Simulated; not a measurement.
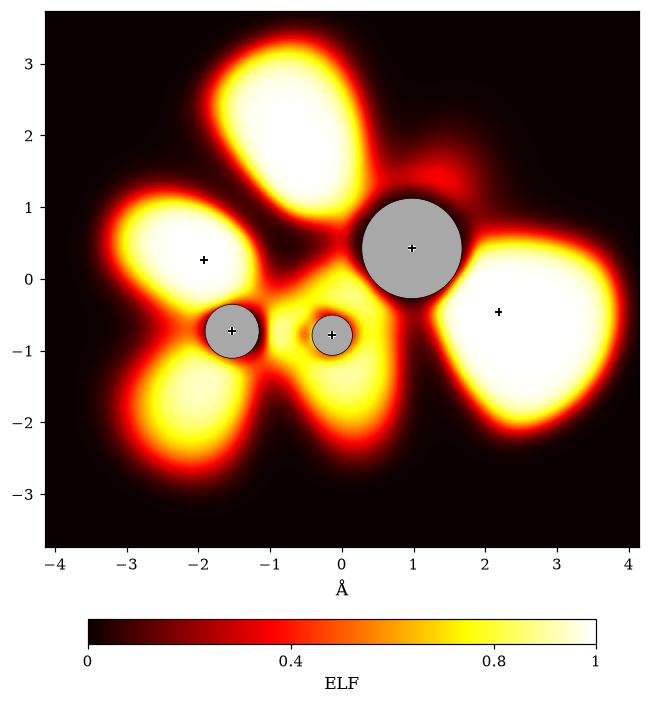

The ELF on a plane through atoms (crosses mark nuclei in the plane; grey discs cover the cores).

The calculation used RKS PBE0-D4/def2-TZVPP.

Candidates:
A. H$_{4}$Sn···CH$_{5}$N
B. CH$_{8}$NOSi···H
C. CH$_{2}$OS$_{2}$···H$_{2}$O

Question: Which candidate gave the map?

Answer: Candidate B: CH$_{8}$NOSi···H on the plane of atoms O3, Si1 and H6, which holds Si, O, C and H. C–O (1.41 Å): the ELF peaks at about 0.90 between the atoms, as expected for a shared but strongly polarised pair. Si–O (1.64 Å): the ELF peaks at about 0.85 between the atoms (a polar covalent bond).

Cost: 3 timed runs behind this (PBE0-D4/def2-TZVPP; inputs of 9 to 13 atoms) took 2.3 to 3.4 s of wall time each, on 4 threads of Arm Neoverse V1 or Arm Neoverse V2. The hosts were shared with other jobs. The program was a development build.
